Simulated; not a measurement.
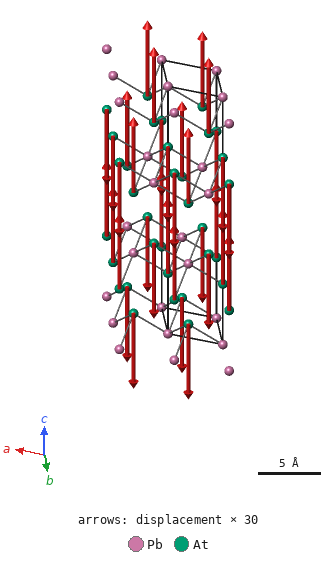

A relaxation of a crystal of At₂Pb (built on the PbI2-type type) (coarse preliminary run). The starting structure is drawn; red arrows show the displacements (the part carried along by the change of the cell is left out), magnified 30 times.

A ball-and-stick model of the conventional cell (3 times the calculation's cell), repeated 2 × 2 × 1 with one cell outlined, seen from a free direction. Lengths and directions refer to the drawn axes.

The calculation used DFT PBEsol, scalar-relativistic, plane waves, PAW.

Input
```yaml
crystal:
  lattice:
    - [2.4349612677, 1.4058255433, 7.4582361545]
    - [-2.4349612677, 1.4058255433, 7.4582361545]
    - [0.0, -2.8116510867, 7.4582361545]
  atoms:
    - { symbol: Pb, position: [0.0, 0.0, 0.0] }
    - { symbol: At, position: [0.245, 0.245, 0.245] }
    - { symbol: At, position: [0.755, 0.755, 0.755] }
basis:
  ecutwfc: 600
  ecutrho_ratio: 5
kpoints:
  mp_grid: { grid: [4, 4, 4] }
hamiltonian:
  xc: pbesol
scf:
  occupations: { method: gaussian, width: 0.05 }
output:
  forces: true
  stress: true
  eigenvalues: true
relax:
  f_tol: 0.04
  max_steps: 40
  cell: { stress_tol: 0.4, fix: [volume] }
```

What happened in the run?

Answer. The largest moves relative to the cell, 0.23 Å, are those of At2 and At3. At2 goes along +c. Pb stays in place. The drawn cell changes at constant volume: a = b 4.870 → 4.681 Å (−3.9 %), c 22.375 → 24.216 Å (+8.2 %). Among the contacts that change: Pb1–At2 3.437 → 3.310 Å. The space group stays R-3m (No. 166). The energy falls by 39.7 meV per atom in 4 accepted moves (5 points after the start). The largest force component goes from 0.43 to 0.0047 eV/Å. The pressure goes from −2.45 to −0.49 GPa. At 1 point the geometry stayed and the basis and grid were re-selected for the new cell (energy shift of 2.5 meV per atom at most each time).

Limits of the set-up: the cutoff lies below the recommended one.

The PBEsol fixed-volume relaxation behind this (3 atoms in its input) took 21 s of wall time on 4 threads (processor not recorded). The program was a development build.
